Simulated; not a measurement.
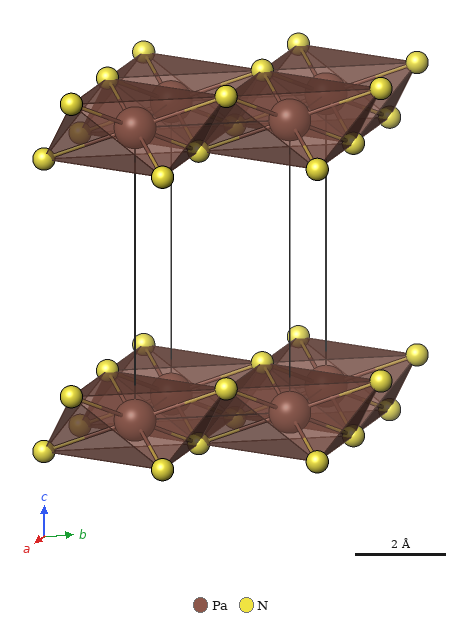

The input geometry (polyhedral view of the cell of the calculation, seen slightly off an axis; polyhedra are completed across the faces of the cell).

## Single-point calculation, with input and output: PaN₂

System: PaN₂ (P-3m1, 3 atoms in the cell).
Method: DFT, PBEsol, plane waves, PAW.

The structure was built on a prototype by a generator; it need not be a known phase. The run did not end well.

Input
```yaml
crystal:
  lattice:
    - [3.62617737003, 0.0, 0.0]
    - [-1.813088685015, 3.140361721074, 0.0]
    - [0.0, 0.0, 6.6401909858]
  atoms:
    - { symbol: Pa, position: [0.0, 0.0, 0.0], spin: -1.0 }
    - { symbol: "N", position: [0.3333333333333, 0.6666666666667, 0.11880176] }
    - { symbol: "N", position: [0.6666666666667, 0.3333333333333, 0.88119824] }
  symmetry: { detect: false }
basis:
  ecutwfc: 420
  ecutrho_ratio: 4
kpoints:
  mp_grid: { grid: [10, 10, 6] }
hamiltonian:
  xc: pbesol
scf:
  occupations: { method: gaussian, width: 0.05 }
  mixing: { algorithm: broyden, beta: 0.7 }
output:
  forces: true
  stress: true
  write_density: true
  write_potential: true
  elf: true
  volumetric_format: npy
magnetization:
  spin_polarized: true
accuracy: low
```

Hardware: 4 threads of Arm Neoverse V1, 24 GiB of memory available, shared host.

Run as:
```bash
dft run input.yaml --threads 4 --pin off --max-ram 4096MiB --backend cpu --events-out ev --progress --plain --runs-dir out
```

What the program printed
```
Warning: where an SCF of this run starts from atoms to list the orders of its open shells, Pa (site 0, from 0) starts with -1.24 μB on its 5f shell, in the place of the -1.00 μB that the deck gives it: an open f shell starts with all that it can hold by Hund's first rule. To start from spheres of the given moment, type scf.initial_density.shell_occupations: []
band count auto-derived: 21 (N_el = 23.0; filled up to band 12; 16 by the electrons, moments and atoms)
Engine: dft, aarch64-unknown-linux-gnu
Pseudopotentials: kind: paw
Pseudopotential: Pa, paw, valence charge 13, recommended cutoff 420 eV (normal), Pa.paw
Pseudopotential: N, paw, valence charge 5, recommended cutoff 420 eV (normal), N.paw
Functional definition: PBEsol
  exchange = pbesol_x
  correlation = pbesol_c
Crystal: 3 atoms, lattice volume = 75.615 Å³
Basis set: ecut = 420 eV, 1487 PW (Γ), exchange–correlation on 50×50×90 points (8 copies of the dense FFT grid, shifted against one another)
Bands: 21, of which v1, the nominal top of the filled ones, is band 12 counted from 1 (11 counted from 0)
Symmetry: 1 space group operations
k-points: 304 of 600 (time reversal used)
Non-local potential: Pa, projectors of the file, l = 0: 3, l = 1: 2, l = 2: 2, l = 3: 3
Non-local potential: N, projectors of the file, l = 0: 2, l = 1: 2, l = 2: 1
PAW form: soft (Blöchl's): semilocal exchange-correlation on the pseudo side does not see the compensation charge
PAW frozen core: Pa, regenerated for the run's functional, and the local potential with it (the file was generated under x = pbe(κ = 0.804, μ = 0.2195149727645171), c = pbe(β = 0.06672455060314922))
PAW frozen core: N, regenerated for the run's functional, and the local potential with it (the file was generated under x = pbe(κ = 0.804, μ = 0.2195149727645171), c = pbe(β = 0.06672455060314922))
PAW one-centre angular grid: Pa, 590 points (default); XC on 64 Gauss nodes
PAW one-centre angular grid: N, 110 points (default); XC on 64 Gauss nodes
Initial density: superposition of atomic densities (chi_scale 0.1, normalization cell, long waves kept (reshape's long-wave potential 0.00 eV rms))
Starting moments: Σ|m| = 1 μB on 1 of 3 sites
Initial wavefunctions: pseudopotential atomic-orbital guess
Functional: x = pbesol(κ = 0.804, μ = 0.12345679012345678), c = pbesol(β = 0.046)
SCF iter   1: F=—  HF=-14227.945631 eV  |F-HF|=—  |Δ(HF+E_count)|=         —  Δρ=5.14e-2 (↑3.83e-2 ↓5.14e-2)  dr2=5.12e0  dr2_m=7.92e-1  M=-0.110 μB ∫|m|=0.110 μB  β_m=0.77  ethr=3.10e-3  ⟨swp⟩=5.8  Hψ=64812  notcnv=0
Mixer restart at iter 1: flushing history
preconditioner: auto → none  [metal: Δε(μ)=0.006 eV  Ē_g=12.681 eV  σ=0.050 eV  W_gap=0.07  n_scr=22 (ndim 8)  ℏωp=19.6 eV  f_vac=0.267  D(μ)=3.65/eV (n_scr^D=36)  sad-step TF]
SCF iter   2: F=—  HF=-14226.511386 eV  |F-HF|=—  |Δ(HF+E_count)|=    1.43e0  Δρ=1.96e-2 (↑1.96e-2 ↓1.65e-2)  dr2=1.63e0  dr2_m=5.41e-2  M=-0.049 μB ∫|m|=0.049 μB  β_m=0.80  ethr=3.10e-3  ⟨swp⟩=2.9  Hψ=29376  notcnv=0  defer=1222  κ⁻¹=1.0e0(r=1)
SCF iter   3: F=—  HF=-14226.254236 eV  |F-HF|=—  |Δ(HF+E_count)|=   2.57e-1  Δρ=1.04e-2 (↑8.83e-3 ↓1.04e-2)  dr2=4.60e-1  dr2_m=2.67e-3  M=-0.028 μB ∫|m|=0.029 μB  β_m=0.98  ethr=3.10e-3  ⟨swp⟩=4.1  Hψ=31766  notcnv=0  defer=1234  κ⁻¹=6.4e-1(r=2)
SCF iter   4: F=—  HF=-14226.104980 eV  |F-HF|=—  |Δ(HF+E_count)|=   1.49e-1  Δρ=2.08e-3 (↑2.02e-3 ↓2.08e-3)  dr2=1.59e-2  dr2_m=3.41e-5  M=-0.014 μB ∫|m|=0.016 μB  β_m=1.00  ethr=2.00e-3  ⟨swp⟩=2.8  Hψ=26290  notcnv=0  defer=1038  κ⁻¹=1.7e-2(r=3)
SCF iter   5: F=—  HF=-14226.123354 eV  |F-HF|=—  |Δ(HF+E_count)|=   1.84e-2  Δρ=7.23e-4 (↑6.21e-4 ↓7.23e-4)  dr2=1.52e-3  dr2_m=8.47e-6  M=-0.008 μB ∫|m|=0.010 μB  β_m=1.00  ethr=6.91e-5  ⟨swp⟩=2.5  Hψ=23573  notcnv=0  defer=1032  κ⁻¹=2.6e-4(r=4)
SCF iter   6: F=—  HF=-14226.130110 eV  |F-HF|=—  |Δ(HF+E_count)|=   6.76e-3  Δρ=3.92e-4 (↑3.44e-4 ↓3.92e-4)  dr2=6.26e-4  dr2_m=2.15e-6  M=-0.004 μB ∫|m|=0.005 μB  β_m=1.00  ethr=6.60e-6  ⟨swp⟩=2.0  Hψ=24552  notcnv=0  defer=1032  κ⁻¹=7.7e-5(r=5)
SCF iter   7: F=—  HF=-14226.130566 eV  |F-HF|=—  |Δ(HF+E_count)|=   4.57e-4  Δρ=3.33e-4 (↑2.90e-4 ↓3.33e-4)  dr2=4.37e-4  dr2_m=1.67e-6  M=-0.003 μB ∫|m|=0.004 μB  β_m=1.00  ethr=2.72e-6  ⟨swp⟩=2.5  Hψ=16436  notcnv=0  defer=1032  κ⁻¹=4.7e-6(r=6)
SCF iter   8: F=—  HF=-14226.132058 eV  |F-HF|=—  |Δ(HF+E_count)|=   1.49e-3  Δρ=6.61e-5 (↑6.61e-5 ↓6.51e-5)  dr2=1.58e-5  dr2_m=1.09e-7  M=-0.001 μB ∫|m|=0.001 μB  β_m=0.70  ethr=1.90e-6  ⟨swp⟩=2.0  Hψ=24434  notcnv=0  defer=1032  κ⁻¹=1.5e-6(r=7)
SCF iter   9: F=—  HF=-14226.132120 eV  |F-HF|=—  |Δ(HF+E_count)|=   6.18e-5  Δρ=2.13e-5 (↑2.13e-5 ↓1.54e-5)  dr2=1.06e-6  dr2_m=1.45e-8  M=-0.000 μB ∫|m|=0.000 μB  β_m=1.00  ethr=6.86e-8  ⟨swp⟩=3.4  Hψ=23825  notcnv=0  defer=1032  κ⁻¹=5.7e-7(r=8)
SCF iter  10: F=—  HF=-14226.132122 eV  |F-HF|=—  |Δ(HF+E_count)|=   2.29e-6  Δρ=1.01e-5 (↑6.88e-6 ↓1.01e-5)  dr2=2.67e-7  dr2_m=4.81e-9  M=-0.000 μB ∫|m|=0.000 μB  β_m=1.00  ethr=4.63e-9  ⟨swp⟩=2.8  Hψ=22735  notcnv=0  defer=1032  κ⁻¹=1.9e-8(r=8)
SCF iter  11: F=—  HF=-14226.132123 eV  |F-HF|=—  |Δ(HF+E_count)|=   1.32e-6  Δρ=1.24e-6 (↑1.24e-6 ↓8.69e-7)  dr2=2.52e-9  dr2_m=3.38e-10  M=-0.000 μB ∫|m|=0.000 μB  β_m=1.00  ethr=1.16e-9  ⟨swp⟩=2.0  Hψ=19984  notcnv=0  defer=1032  κ⁻¹=1.5e-8(r=8)
iter 12 did not close the SCF: its close was put off for a magnetic moment that had not settled (scf_convergence_deferred on its scf_iter line)
SCF iter  12: F=-14226.132123 eV  HF=-14226.132123 eV  |F-HF|=5.05e-9  |Δ(HF+E_count)|=   5.83e-9  Δρ=1.51e-6 (↑1.51e-6 ↓9.90e-7)  dr2=6.18e-9  dr2_m=1.68e-10  M=-0.000 μB ∫|m|=0.000 μB  β_m=1.00  ethr=1.10e-11  ⟨swp⟩=14.0  Hψ=88047  notcnv=0  κ⁻¹=8.3e-8(r=8)
iter 13 did not close the SCF: its close was put off for a magnetic moment that had not settled (scf_convergence_deferred on its scf_iter line)
SCF iter  13: F=-14226.132123 eV  HF=-14226.132123 eV  |F-HF|=6.00e-11  |Δ(HF+E_count)|=  7.77e-10  Δρ=4.87e-7 (↑2.51e-7 ↓4.87e-7)  dr2=1.47e-10  dr2_m=8.09e-11  M=-0.000 μB ∫|m|=0.000 μB  β_m=1.00  ethr=1.10e-11  ⟨swp⟩=6.0  Hψ=65922  notcnv=0  κ⁻¹=5.9e-8(r=8)
```

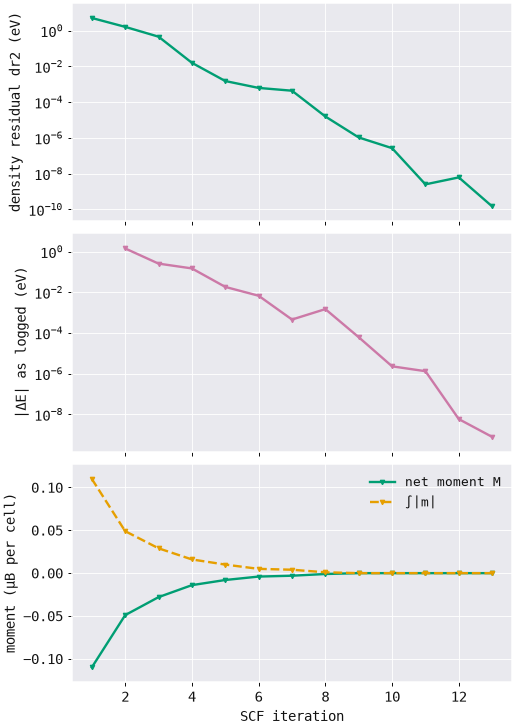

Convergence of the self-consistent field: density residual dr2, size of the energy change and magnetic moment against the SCF iteration. The run ended after 13 iterations. The net moment goes from −0.1 to 0.0 μB per cell, and ∫|m| falls to zero.

Outcome

- outcome: stopped at the time limit
- space group (tolerance 0.01 Å): P-3m1 (164)
- wall time: 66 s (CPU time 4.2 min)
- peak memory: 1.1 GiB

Diagnosis

Settings chosen away from the usual ones: crystal.symmetry = {"detect": false}, accuracy = "low", scf.mixing.algorithm = "broyden", scf.mixing.beta = 0.7. The run was cut off by its time limit, so the output is incomplete. The input asks for low accuracy.
